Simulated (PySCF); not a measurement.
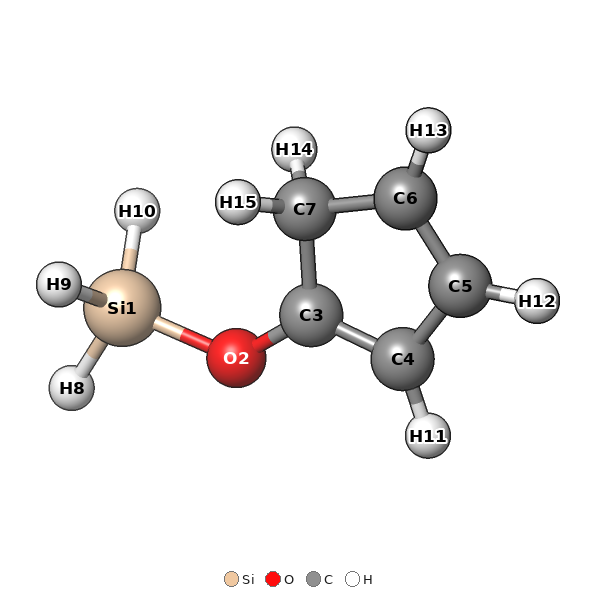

The computed structure is the end point of a PBE0-D3(BJ)/def2-SVP optimisation. No frequency run is at hand to confirm it as a minimum. Method: B3LYP/pcJ-1 indirect spin-spin coupling, non-relativistic, gas phase (PySCF 2.14.0). Isotopes: 13C, 1H, 17O, 29Si.

Give the spin–spin coupling constants of these pairs, with the number of bonds between them: Si1/H10, Si1/H9, Si1/H8, Si1/O2, Si1/C3, Si1/C7, Si1/C4.

```
    pair  bonds apart  J (Hz)
Si1, H10            1  −231.1
 Si1, H9            1  −231.5
 Si1, H8            1  −261.8
 Si1, O2            1   −31.4
 Si1, C3            2     2.3
 Si1, C7            3    −3.8
 Si1, C4            3    −4.5
```

Run time: the B3LYP/pcJ-1 indirect spin-spin coupling run behind this (15 atoms in its input) took 2.5 min on one thread of Intel Xeon at 2.5 GHz, with a peak memory of 1.1 GiB. The host was shared with other jobs.
